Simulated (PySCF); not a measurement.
Run report: C₄H₉FOSi, NMR shielding calculation

System: C₄H₉FOSi, SMILES FC[C@H]1C[C@H]([SiH3])O1.
Method: GIAO B97-D/pcSseg-1 NMR shielding, non-relativistic, IEF-PCM chloroform (PySCF 2.14.0).

The geometry comes from this level: GFN2-xTB. Figures and captions count atoms from 1; the log counts them from 0 in places.

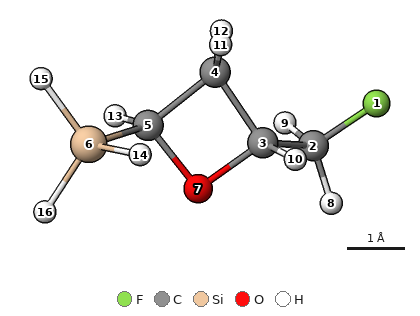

Fig. 1: The structure (ball-and-stick view, seen at a tilt; atoms are numbered from 1 in the order of the input). Bond lengths as drawn: C–C 1.52 to 1.53 Å, C–F 1.37 Å, C–H 1.09 to 1.10 Å, C–O 1.42 to 1.45 Å, C–Si 1.91 Å and H–Si 1.46 to 1.47 Å.

## Input file
```
{"job": {"xc": "B97-D", "basis": "pcSseg-1", "solvent": "chloroform", "kind": "nmr", "pop": false}, "charge": 0, "multiplicity": 1}
F     -3.279098    -0.007295     0.244364
C     -2.243991    -0.516927    -0.497932
C     -0.969368     0.277532    -0.236877
C     -0.217591    -0.031354     1.060436
C      0.920062    -0.482553     0.135534
Si     2.487477     0.599256     0.065089
O      0.109754    -0.196664    -1.036582
H     -2.526149    -0.444313    -1.552826
H     -2.122882    -1.566799    -0.213122
H     -1.167471     1.342611    -0.413433
H     -0.003322     0.830987     1.686559
H     -0.667395    -0.816253     1.665034
H      1.128452    -1.556083     0.187016
H      2.055532     1.995870     0.023207
H      3.261339     0.340485     1.281872
H      3.227051     0.240443    -1.140105
```

The first line tells a small driver script what to run in PySCF; the rest is the geometry in Å.

Run on 1 CPU thread, shared host.

Command:
```bash
OMP_NUM_THREADS=1 python <driver script> task.json out
```

## What the program printed
```
coarse grid: 13720 points
cycle   1  E = -621.9041781544  dE =  6.177e-01  |g| = 8.091e-01  |ddm| = 3.533e+00
cycle   2  E = -621.5936546165  dE =  3.105e-01  |g| = 1.526e+00  |ddm| = 2.233e+00
cycle   3  E = -622.0133755797  dE = -4.197e-01  |g| = 1.890e-01  |ddm| = 1.749e+00
cycle   4  E = -622.0195268829  dE = -6.151e-03  |g| = 8.302e-02  |ddm| = 1.949e-01
cycle   5  E = -622.0206415265  dE = -1.115e-03  |g| = 1.967e-02  |ddm| = 6.597e-02
cycle   6  E = -622.0206991165  dE = -5.759e-05  |g| = 7.907e-03  |ddm| = 1.766e-02
cycle   7  E = -622.0207131517  dE = -1.404e-05  |g| = 1.198e-03  |ddm| = 6.747e-03
cycle   8  E = -622.0207133885  dE = -2.368e-07  |g| = 5.286e-04  |ddm| = 1.313e-03
final grid: 127920 points
cycle   9  E = -622.0766564020  dE = -9.260e-05  |g| = 2.020e-02  |ddm| = 4.089e-02
cycle  10  E = -622.0765238294  dE =  1.326e-04  |g| = 3.504e-02  |ddm| = 3.591e-02
cycle  11  E = -622.0767156887  dE = -1.919e-04  |g| = 1.595e-03  |ddm| = 2.460e-02
cycle  12  E = -622.0767159739  dE = -2.852e-07  |g| = 8.625e-04  |ddm| = 1.653e-03
cycle  13  E = -622.0767161278  dE = -1.539e-07  |g| = 1.377e-04  |ddm| = 6.601e-04
cycle  14  E = -622.0767161305  dE = -2.692e-09  |g| = 6.763e-05  |ddm| = 1.612e-04
cycle  15  E = -622.0767161314  dE = -9.012e-10  |g| = 9.761e-06  |ddm| = 5.430e-05
```

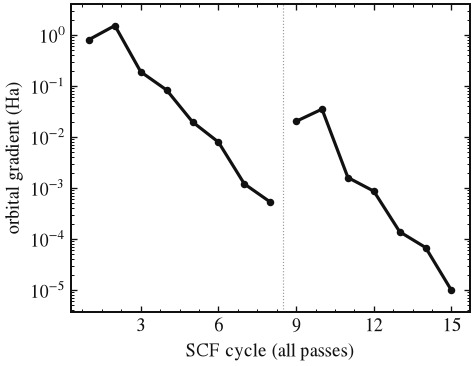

Fig. 2: Convergence of the self-consistent field: orbital gradient against the SCF cycle. The dotted line marks the change from a coarse to the final integration grid. The first 8 cycles use a coarse grid, the final grid takes over at cycle 9, and the field converges after 15 cycles in all.

```
converged SCF energy = -622.0767161314

GIAO shielding tensors (ppm)
atom      isotropic    diamagn.    paramagn.     s11        s22        s33       span
  0 F      429.820     470.044     -40.223    397.569    430.443    461.449     63.881
  1 C       90.851     243.466    -152.615     61.841     71.866    138.847     77.006
  2 C       98.972     248.040    -149.067     74.264     78.492    144.161     69.897
  3 C      149.169     250.477    -101.308    134.627    140.493    172.388     37.762
  4 C      105.214     250.163    -144.948     65.116     82.523    168.004    102.888
  5 Si     416.529     880.824    -464.296    375.122    419.280    455.184     80.062
  6 O      299.001     400.218    -101.218    226.912    305.791    364.299    137.387
  7 H       26.862      28.328      -1.466     23.623     27.930     29.034      5.410
  8 H       26.841      29.697      -2.856     23.678     26.989     29.856      6.177
  9 H       26.590      31.452      -4.862     23.997     26.004     29.770      5.773
 10 H       28.891      31.696      -2.805     25.717     28.840     32.115      6.398
 11 H       28.884      31.560      -2.676     26.555     27.629     32.468      5.912
 12 H       26.361      31.252      -4.890     23.741     25.802     29.541      5.800
 13 H       28.015      30.019      -2.003     24.941     27.380     31.724      6.783
 14 H       28.062      28.937      -0.874     25.133     25.874     33.180      8.047
 15 H       28.063      29.253      -1.190     24.923     26.140     33.126      8.203
```

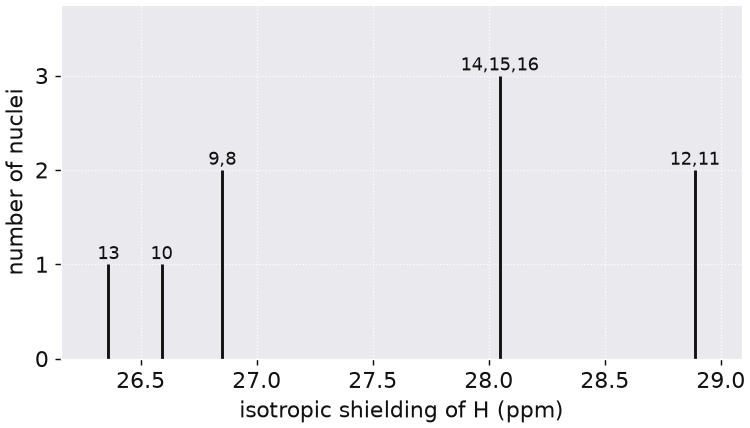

Fig. 3: Isotropic shieldings of the hydrogen nuclei in this fixed geometry, labelled by atom number; shielding grows to the right, so chemical shift grows to the left. The least shielded is H13 (26.4 ppm), the most shielded H11 (28.9 ppm).

## Results in brief

| quantity | value |
| --- | --- |
| outcome | converged |
| total energy | −622.076716 hartree |
| HOMO | −5.56 eV |
| LUMO | 0.10 eV |
| dipole moment | 1.60 D |
| isotropic shielding, F | 429.8 ppm |
| isotropic shielding, C | 90.9 to 149.2 ppm |
| isotropic shielding, Si | 416.5 ppm |
| isotropic shielding, O | 299.0 ppm |
| isotropic shielding, H | 26.4 to 28.9 ppm |
| wall time | 14 s |
| peak memory | 0.87 GiB |

Hardware used: one thread of Arm Neoverse V2. The machine was shared with other jobs.
